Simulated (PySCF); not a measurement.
# BrGe2H6N: NMR shifts at several levels of theory, part 2 of 2

PySCF 2.14.0. Atoms count from 0. Earlier steps stand in the parts before.

## 8. Shielding tensors: OPBE/pcSseg-1

Job settings and geometry (Å):

```
{"job": {"kind": "nmr", "xc": "OPBE", "basis": "pcSseg-1", "pop": false}, "charge": 0, "multiplicity": 1}
Ge    -1.233188     0.218708     0.598533
N      0.215999    -0.560925    -0.239027
Ge     1.790899     0.269322    -0.583073
Br     3.011727     0.641213     1.366409
H     -2.477552    -0.606481     0.226766
H     -1.323141     1.648650     0.041969
H     -1.078579     0.260540     2.132553
H      0.290616    -1.567506    -0.114845
H      1.499109     1.658656    -1.159849
H      2.664731    -0.630293    -1.465590
```

Level: GIAO OPBE/pcSseg-1 NMR shielding, non-relativistic, gas phase.

The log of the run:

```text
coarse grid: 42120 points
cycle   1  E = -6787.6404584558  dE = -2.364e+00  |g| = 1.395e+00  |ddm| = 3.222e+00
cycle   2  E = -6787.3431032724  dE =  2.974e-01  |g| = 1.710e+00  |ddm| = 1.748e+00
cycle   3  E = -6787.6908561525  dE = -3.478e-01  |g| = 5.741e-01  |ddm| = 1.579e+00
cycle   4  E = -6787.7594157040  dE = -6.856e-02  |g| = 1.950e-01  |ddm| = 5.838e-01
cycle   5  E = -6787.7655045069  dE = -6.089e-03  |g| = 4.493e-02  |ddm| = 1.914e-01
cycle   6  E = -6787.7658551488  dE = -3.506e-04  |g| = 1.476e-02  |ddm| = 5.244e-02
cycle   7  E = -6787.7658963138  dE = -4.117e-05  |g| = 3.050e-03  |ddm| = 1.722e-02
cycle   8  E = -6787.7658978666  dE = -1.553e-06  |g| = 7.149e-04  |ddm| = 3.235e-03
final grid: 82376 points
cycle   9  E = -6787.7658295781  dE =  1.619e-10  |g| = 9.761e-04  |ddm| = 2.628e-03
cycle  10  E = -6787.7658291688  dE =  4.093e-07  |g| = 1.679e-03  |ddm| = 2.351e-03
cycle  11  E = -6787.7658297801  dE = -6.114e-07  |g| = 3.180e-04  |ddm| = 1.502e-03
cycle  12  E = -6787.7658298007  dE = -2.053e-08  |g| = 5.774e-05  |ddm| = 3.090e-04
cycle  13  E = -6787.7658298012  dE = -5.766e-10  |g| = 7.708e-06  |ddm| = 5.804e-05
converged SCF energy = -6787.7658298012

GIAO shielding tensors (ppm)
atom      isotropic    diamagn.    paramagn.     s11        s22        s33       span
  0 Ge    1423.314    2757.706   -1334.391   1313.511   1360.299   1596.133    282.622
  1 N      233.568     328.995     -95.427    206.076    235.747    258.882     52.806
  2 Ge    1295.568    2756.214   -1460.645   1126.020   1343.762   1416.923    290.903
  3 Br    2528.404    3125.631    -597.227   2176.854   2547.226   2861.131    684.277
  4 H       26.454      27.979      -1.525     19.773     21.765     37.824     18.051
  5 H       26.633      28.721      -2.088     20.228     23.402     36.268     16.040
  6 H       26.131      28.077      -1.947     18.870     22.931     36.591     17.721
  7 H       30.892      33.309      -2.417     21.343     29.064     42.270     20.927
  8 H       25.566      27.495      -1.928     18.656     21.542     36.501     17.845
  9 H       25.323      26.540      -1.217     17.632     21.109     37.229     19.597
```

Run time: 29 s. Hardware: 1 thread of Arm Neoverse V1, shared host; peak memory 0.92 GiB.

In short: δ Ge2 -4, Ge0 -132, N1 30.5, Br3 33, H8 5.78, H4 4.82 ppm (means over like atoms).

## 9. Nuclear shieldings: KT2/pcSseg-1

The job, as its differences from that of step 8:

```diff
@@ -1,2 +1,2 @@
-{"job": {"kind": "nmr", "xc": "OPBE", "basis": "pcSseg-1", "pop": false}, "charge": 0, "multiplicity": 1}
+{"job": {"kind": "nmr", "xc": "KT2", "basis": "pcSseg-1", "pop": false}, "charge": 0, "multiplicity": 1}
 Ge    -1.233188     0.218708     0.598533
```

Level: GIAO KT2/pcSseg-1 NMR shielding, non-relativistic, gas phase.

The log of the run:

```text
coarse grid: 42120 points
cycle   1  E = -6813.5118425673  dE = -2.292e+00  |g| = 1.039e+00  |ddm| = 3.095e+00
cycle   2  E = -6813.1703461991  dE =  3.415e-01  |g| = 1.513e+00  |ddm| = 1.737e+00
cycle   3  E = -6813.5470969717  dE = -3.768e-01  |g| = 4.959e-01  |ddm| = 1.649e+00
cycle   4  E = -6813.6021059161  dE = -5.501e-02  |g| = 1.766e-01  |ddm| = 5.673e-01
cycle   5  E = -6813.6069747317  dE = -4.869e-03  |g| = 3.897e-02  |ddm| = 1.837e-01
cycle   6  E = -6813.6072513799  dE = -2.766e-04  |g| = 1.526e-02  |ddm| = 5.112e-02
cycle   7  E = -6813.6072955536  dE = -4.417e-05  |g| = 2.543e-03  |ddm| = 1.636e-02
cycle   8  E = -6813.6072965792  dE = -1.026e-06  |g| = 6.969e-04  |ddm| = 2.869e-03
final grid: 82376 points
cycle   9  E = -6813.6071919205  dE =  9.356e-08  |g| = 1.076e-03  |ddm| = 1.987e-03
cycle  10  E = -6813.6071911144  dE =  8.060e-07  |g| = 2.125e-03  |ddm| = 2.947e-03
cycle  11  E = -6813.6071921997  dE = -1.085e-06  |g| = 3.537e-04  |ddm| = 1.981e-03
cycle  12  E = -6813.6071922291  dE = -2.935e-08  |g| = 7.809e-05  |ddm| = 3.972e-04
cycle  13  E = -6813.6071922302  dE = -1.189e-09  |g| = 6.053e-06  |ddm| = 8.420e-05
cycle  14  E = -6813.6071922303  dE = -3.456e-11  |g| = 2.287e-06  |ddm| = 7.295e-06
converged SCF energy = -6813.6071922303

GIAO shielding tensors (ppm)
atom      isotropic    diamagn.    paramagn.     s11        s22        s33       span
  0 Ge    1462.645    2760.355   -1297.710   1345.496   1390.247   1652.191    306.695
  1 N      228.698     327.918     -99.220    195.222    233.975    256.896     61.673
  2 Ge    1323.387    2759.185   -1435.798   1138.469   1373.610   1458.081    319.612
  3 Br    2481.798    3128.148    -646.350   2092.602   2532.853   2819.939    727.337
  4 H       26.285      28.016      -1.731     19.641     21.661     37.552     17.912
  5 H       26.480      28.735      -2.254     20.204     23.251     35.986     15.782
  6 H       25.960      28.118      -2.157     18.683     22.788     36.410     17.727
  7 H       30.782      32.844      -2.062     21.343     29.238     41.765     20.421
  8 H       25.347      27.668      -2.320     18.421     21.413     36.208     17.788
  9 H       25.086      26.760      -1.675     17.355     20.954     36.948     19.593
```

It took 30 s on 1 thread of Arm Neoverse V1, shared host; peak memory 0.92 GiB.

This run: δ Ge2 0, Ge0 -139, N1 35.6, Br3 95, H8 5.96, H4 4.94 ppm (means over like atoms).

## 10. Nuclear shieldings: KT3/pcSseg-1

The job, as its differences from that of step 9:

```diff
@@ -1,2 +1,2 @@
-{"job": {"kind": "nmr", "xc": "KT2", "basis": "pcSseg-1", "pop": false}, "charge": 0, "multiplicity": 1}
+{"job": {"kind": "nmr", "xc": "KT3", "basis": "pcSseg-1", "pop": false}, "charge": 0, "multiplicity": 1}
 Ge    -1.233188     0.218708     0.598533
```

Method: GIAO KT3/pcSseg-1 NMR shielding, non-relativistic, gas phase.

The log of the run:

```text
coarse grid: 42120 points
cycle   1  E = -6811.7533617452  dE = -2.314e+00  |g| = 1.007e+00  |ddm| = 3.119e+00
cycle   2  E = -6811.4188393242  dE =  3.345e-01  |g| = 1.472e+00  |ddm| = 1.784e+00
cycle   3  E = -6811.7994324946  dE = -3.806e-01  |g| = 4.551e-01  |ddm| = 1.633e+00
cycle   4  E = -6811.8454770753  dE = -4.604e-02  |g| = 1.776e-01  |ddm| = 5.451e-01
cycle   5  E = -6811.8506155336  dE = -5.138e-03  |g| = 3.304e-02  |ddm| = 1.838e-01
cycle   6  E = -6811.8508057645  dE = -1.902e-04  |g| = 1.439e-02  |ddm| = 4.205e-02
cycle   7  E = -6811.8508422896  dE = -3.653e-05  |g| = 2.377e-03  |ddm| = 1.416e-02
cycle   8  E = -6811.8508432278  dE = -9.382e-07  |g| = 6.368e-04  |ddm| = 2.762e-03
final grid: 82376 points
cycle   9  E = -6811.8507613344  dE =  1.670e-08  |g| = 8.884e-04  |ddm| = 2.008e-03
cycle  10  E = -6811.8507608661  dE =  4.683e-07  |g| = 1.654e-03  |ddm| = 2.356e-03
cycle  11  E = -6811.8507615227  dE = -6.566e-07  |g| = 2.986e-04  |ddm| = 1.565e-03
cycle  12  E = -6811.8507615425  dE = -1.982e-08  |g| = 5.905e-05  |ddm| = 3.131e-04
cycle  13  E = -6811.8507615433  dE = -7.412e-10  |g| = 4.967e-06  |ddm| = 6.449e-05
converged SCF energy = -6811.8507615433

GIAO shielding tensors (ppm)
atom      isotropic    diamagn.    paramagn.     s11        s22        s33       span
  0 Ge    1460.808    2759.882   -1299.074   1353.342   1395.876   1633.206    279.864
  1 N      228.660     328.234     -99.573    199.573    231.422    254.986     55.413
  2 Ge    1332.107    2758.582   -1426.475   1160.079   1379.723   1456.518    296.439
  3 Br    2503.703    3128.668    -624.966   2136.159   2526.963   2847.986    711.826
  4 H       26.687      28.334      -1.647     20.092     22.055     37.914     17.822
  5 H       26.874      29.067      -2.193     20.596     23.658     36.368     15.772
  6 H       26.355      28.419      -2.065     19.162     23.194     36.707     17.545
  7 H       31.039      33.252      -2.213     21.728     29.418     41.971     20.242
  8 H       25.799      27.938      -2.138     18.923     21.838     36.637     17.714
  9 H       25.551      26.993      -1.442     17.886     21.403     37.364     19.478
```

Wall time 29 s (1 thread of Arm Neoverse V1, shared host); peak memory 0.92 GiB.

Key values: δ Ge2 -12, Ge0 -141, N1 33.3, Br3 43, H8 5.64, H4 4.68 ppm (means over like atoms).

## 11. Shielding tensors: B97-D/pcSseg-1

The job, as its differences from that of step 10:

```diff
@@ -1,2 +1,2 @@
-{"job": {"kind": "nmr", "xc": "KT3", "basis": "pcSseg-1", "pop": false}, "charge": 0, "multiplicity": 1}
+{"job": {"kind": "nmr", "xc": "B97-D", "basis": "pcSseg-1", "pop": false}, "charge": 0, "multiplicity": 1}
 Ge    -1.233188     0.218708     0.598533
```

With the program's defaults for keys left out, this is: GIAO B97-D/pcSseg-1 NMR shielding, non-relativistic, gas phase.

The log of the run:

```text
coarse grid: 42120 points
cycle   1  E = -6789.1250176323  dE = -2.305e+00  |g| = 1.333e+00  |ddm| = 3.148e+00
cycle   2  E = -6788.7296651617  dE =  3.954e-01  |g| = 1.787e+00  |ddm| = 1.894e+00
cycle   3  E = -6789.1647570145  dE = -4.351e-01  |g| = 6.253e-01  |ddm| = 1.787e+00
cycle   4  E = -6789.2481996517  dE = -8.344e-02  |g| = 2.030e-01  |ddm| = 6.328e-01
cycle   5  E = -6789.2542228159  dE = -6.023e-03  |g| = 5.359e-02  |ddm| = 2.073e-01
cycle   6  E = -6789.2547337264  dE = -5.109e-04  |g| = 1.828e-02  |ddm| = 6.559e-02
cycle   7  E = -6789.2547954619  dE = -6.174e-05  |g| = 3.173e-03  |ddm| = 2.062e-02
cycle   8  E = -6789.2547970949  dE = -1.633e-06  |g| = 8.230e-04  |ddm| = 3.607e-03
final grid: 82376 points
cycle   9  E = -6789.2547479401  dE =  1.465e-07  |g| = 1.297e-03  |ddm| = 2.593e-03
cycle  10  E = -6789.2547467447  dE =  1.195e-06  |g| = 2.628e-03  |ddm| = 3.441e-03
cycle  11  E = -6789.2547483253  dE = -1.581e-06  |g| = 4.190e-04  |ddm| = 2.329e-03
cycle  12  E = -6789.2547483666  dE = -4.131e-08  |g| = 8.654e-05  |ddm| = 4.615e-04
cycle  13  E = -6789.2547483680  dE = -1.391e-09  |g| = 7.230e-06  |ddm| = 8.981e-05
cycle  14  E = -6789.2547483680  dE =  1.637e-11  |g| = 2.793e-06  |ddm| = 8.717e-06
converged SCF energy = -6789.2547483680

GIAO shielding tensors (ppm)
atom      isotropic    diamagn.    paramagn.     s11        s22        s33       span
  0 Ge    1406.045    2757.798   -1351.752   1293.232   1339.909   1584.995    291.762
  1 N      222.144     327.691    -105.547    190.658    225.114    250.660     60.002
  2 Ge    1264.098    2756.657   -1492.560   1078.761   1322.114   1391.418    312.657
  3 Br    2454.343    3126.740    -672.397   2059.211   2470.466   2833.353    774.142
  4 H       26.540      28.192      -1.652     19.916     21.920     37.785     17.869
  5 H       26.725      28.958      -2.233     20.441     23.507     36.227     15.786
  6 H       26.199      28.302      -2.103     18.975     23.030     36.592     17.618
  7 H       30.923      32.994      -2.070     21.778     29.461     41.532     19.754
  8 H       25.600      27.879      -2.279     18.685     21.661     36.455     17.770
  9 H       25.353      26.901      -1.548     17.645     21.224     37.190     19.544
```

It took 30 s on 1 thread of Arm Neoverse V1, shared host; peak memory 0.92 GiB.

In short: δ Ge2 -5, Ge0 -147, N1 38.7, Br3 65, H8 5.93, H4 4.92 ppm (means over like atoms).

## 12. Nuclear shieldings: B3LYP/pcSseg-1

The job, as its differences from that of step 11:

```diff
@@ -1,2 +1,2 @@
-{"job": {"kind": "nmr", "xc": "B97-D", "basis": "pcSseg-1", "pop": false}, "charge": 0, "multiplicity": 1}
+{"job": {"kind": "nmr", "xc": "B3LYP", "basis": "pcSseg-1", "pop": false}, "charge": 0, "multiplicity": 1}
 Ge    -1.233188     0.218708     0.598533
```

With the program's defaults for keys left out, this is: GIAO B3LYP/pcSseg-1 NMR shielding, non-relativistic, gas phase.

The log of the run:

```text
coarse grid: 42120 points
cycle   1  E = -6785.8523558805  dE = -2.362e+00  |g| = 1.528e+00  |ddm| = 3.176e+00
cycle   2  E = -6785.6816307661  dE =  1.707e-01  |g| = 1.643e+00  |ddm| = 1.518e+00
cycle   3  E = -6785.9657927736  dE = -2.842e-01  |g| = 4.137e-01  |ddm| = 1.206e+00
cycle   4  E = -6785.9973718629  dE = -3.158e-02  |g| = 1.415e-01  |ddm| = 3.812e-01
cycle   5  E = -6786.0007272128  dE = -3.355e-03  |g| = 2.752e-02  |ddm| = 1.212e-01
cycle   6  E = -6786.0008340561  dE = -1.068e-04  |g| = 6.177e-03  |ddm| = 2.428e-02
cycle   7  E = -6786.0008395195  dE = -5.463e-06  |g| = 1.769e-03  |ddm| = 7.322e-03
final grid: 82376 points
cycle   8  E = -6786.0007390732  dE =  4.062e-07  |g| = 2.532e-03  |ddm| = 4.494e-03
cycle   9  E = -6786.0007378123  dE =  1.261e-06  |g| = 3.792e-03  |ddm| = 5.561e-03
cycle  10  E = -6786.0007400755  dE = -2.263e-06  |g| = 4.104e-04  |ddm| = 3.275e-03
cycle  11  E = -6786.0007401075  dE = -3.205e-08  |g| = 7.839e-05  |ddm| = 3.435e-04
cycle  12  E = -6786.0007401088  dE = -1.273e-09  |g| = 1.100e-05  |ddm| = 7.179e-05
cycle  13  E = -6786.0007401088  dE =  4.547e-12  |g| = 1.089e-06  |ddm| = 6.837e-06
converged SCF energy = -6786.0007401088

GIAO shielding tensors (ppm)
atom      isotropic    diamagn.    paramagn.     s11        s22        s33       span
  0 Ge    1438.055    2755.240   -1317.185   1326.258   1373.758   1614.148    287.890
  1 N      230.298     327.537     -97.239    198.932    233.172    258.791     59.859
  2 Ge    1294.094    2753.901   -1459.807   1118.466   1344.811   1419.005    300.538
  3 Br    2520.668    3124.477    -603.809   2150.411   2552.457   2859.137    708.726
  4 H       26.629      28.166      -1.537     19.900     21.904     38.082     18.182
  5 H       26.803      28.880      -2.078     20.393     23.507     36.508     16.116
  6 H       26.348      28.279      -1.931     19.055     23.124     36.865     17.811
  7 H       31.160      32.995      -1.834     21.641     29.449     42.391     20.749
  8 H       25.764      27.766      -2.002     18.797     21.720     36.775     17.977
  9 H       25.534      26.852      -1.319     17.781     21.296     37.524     19.743
```

It took 25 s on 1 thread of Arm Neoverse V1, shared host; peak memory 1 GiB.

In short: δ Ge2 -2, Ge0 -146, N1 33.2, Br3 24, H8 5.73, H4 4.79 ppm (means over like atoms).

## 13. Run by run: NMR shifts

Shifts (ppm), means over like atoms, with basis size and wall time:

| run | H8 | H4 | H7 | Ge2 | Ge0 | N1 | Br3 | functions | time |
| --- | --- | --- | --- | --- | --- | --- | --- | --- | --- |
| HF/pcSseg-1 | 5.12 | 4.40 | -0.38 | -19 | -128 | -1.3 | -147 | 170 | 17 s |
| LDA/pcSseg-1 | 6.37 | 5.27 | 0.64 | 18 | -146 | 47.1 | 155 | 170 | 26 s |
| PBE/pcSseg-1 | 5.99 | 4.97 | 0.40 | 1 | -145 | 39.5 | 83 | 170 | 30 s |
| BLYP/pcSseg-1 | 5.93 | 4.90 | 0.42 | -5 | -156 | 44.8 | 83 | 170 | 30 s |
| BP86/pcSseg-1 | 6.05 | 5.02 | 0.48 | 3 | -146 | 39.3 | 88 | 170 | 30 s |
| OPBE/pcSseg-1 | 5.78 | 4.82 | 0.34 | -4 | -132 | 30.5 | 33 | 170 | 29 s |
| KT2/pcSseg-1 | 5.96 | 4.94 | 0.40 | 0 | -139 | 35.6 | 95 | 170 | 30 s |
| KT3/pcSseg-1 | 5.64 | 4.68 | 0.28 | -12 | -141 | 33.3 | 43 | 170 | 29 s |
| B97-D/pcSseg-1 | 5.93 | 4.92 | 0.49 | -5 | -147 | 38.7 | 65 | 170 | 30 s |
| B3LYP/pcSseg-1 | 5.73 | 4.79 | 0.22 | -2 | -146 | 33.2 | 24 | 170 | 25 s |

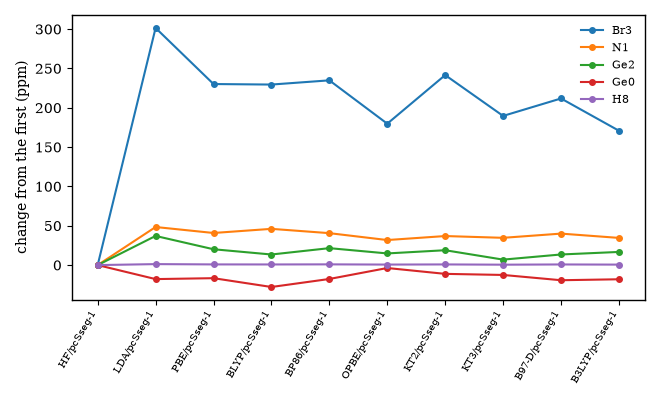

How five of the tabulated atoms move from run to run.

## 14. What came out

The summary covers parts 1 to 2.

| quantity | value |
| --- | --- |
| point group | C1 |
| rotational constants (main isotopes) | 2.85, 0.64, 0.54 GHz |
| 1H shifts against TMS (HF/pcSseg-1, means over atoms taken as alike) | 5.12, 4.40, -0.38 ppm |
| 73Ge shifts against GeMe4 (HF/pcSseg-1) | -19, -128 ppm |
| 15N shifts against NH3 (HF/pcSseg-1) | -1.3 ppm |
| 79Br shifts against HBr (HF/pcSseg-1) | -147 ppm |
| range of the shift of Br3 | -147 to 155 ppm |

Single values in the summary come from the first sound run of each kind (HF/pcSseg-1), which need not be the best level. The start of the PBE0/def2-SVP relaxation was shaken at random by about 0.01 Å, so part of the energy gained, and of the first lengths quoted, undoes that. Relaxing lowered the energy by 0.104 eV in 45 steps; the close pair that moved most is Ge0–N1, from 1.799 to 1.846 Å. No frequency check was run at this level, so the end point may be a saddle. At HF/pcSseg-1: The widest tensor belongs to Br3: span 427 ppm, with a paramagnetic part of -345 ppm. In ppm, Br3 moves most: its shift spreads over 302 ppm, from -147 (HF/pcSseg-1) to 155 (LDA/pcSseg-1). Spin-orbit coupling is left out, which matters for shieldings and couplings at and beside the heavy atoms. The geometry optimisation behind these runs did not converge, so the values belong to an unrelaxed structure.
